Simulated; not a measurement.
Run report: InP, single-point calculation

The run: single-point calculation of InP (Fm-3m, 2 atoms in the cell). Method and program: DFT, HSE06, plane waves, PAW.

The structure was built on a prototype by a generator. The geometry comes from this level: r2SCAN.

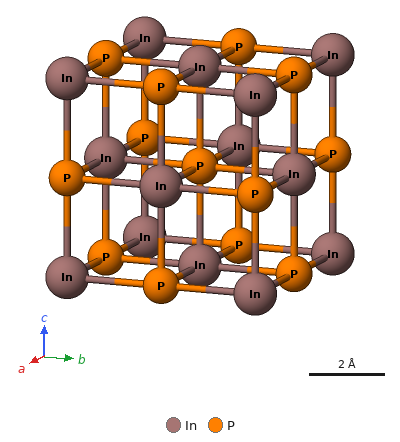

Figure 1. The structure as given in the input (ball-and-stick view of the cell 4 times as large as that of the calculation, set on its symmetry axes, seen slightly off an axis). Near neighbours in the crystal (not all of them lie inside the picture): In has 6 P at 2.75 Å; P has 6 In at 2.75 Å.

Input file:
```yaml
crystal:
  lattice:
    - [0.0, 2.7453630729, 2.7453630729]
    - [2.7453630729, 0.0, 2.7453630729]
    - [2.7453630729, 2.7453630729, 0.0]
  atoms:
    - { symbol: In, position: [0.0, 0.0, 0.0] }
    - { symbol: P, position: [0.5, 0.5, 0.5] }
kpoints:
  mp_grid: { grid: [4, 4, 4] }
hamiltonian:
  xc: hse06
scf:
  occupations: { method: fermi_dirac, width: 0.02 }
  n_extra_bands: 4
  mixing: { beta: 5.0 }
  max_iter: 83
output:
  forces: true
  stress: true
  eigenvalues: true
```

Launched with:
```bash
dft run input.yaml --threads 4 --pin off --max-ram 3686MiB --backend cpu --events-out ev --progress --plain --runs-dir out
```

The program's output:
```
Error: invalid value for `scf.mixing.beta`: must be finite and in (0, 1]; got 5
```

Outcome:

- outcome: refused by the program
- space group (tolerance 0.01 Å): Fm-3m (225)
- hardware: 4 threads of Arm Neoverse V2, 24 GiB of memory available, shared host

What went wrong:

Some settings of this run were drawn to be unusual or wrong. The program refused the input: “invalid value for `scf.mixing.beta`: must be finite and in (0, 1]; got 5”

Timing: the run behind this (2 atoms in its input) lasted 0.01 s of wall time on 4 threads of Arm Neoverse V2. The machine was shared, so the time is rough. The program was a development build.
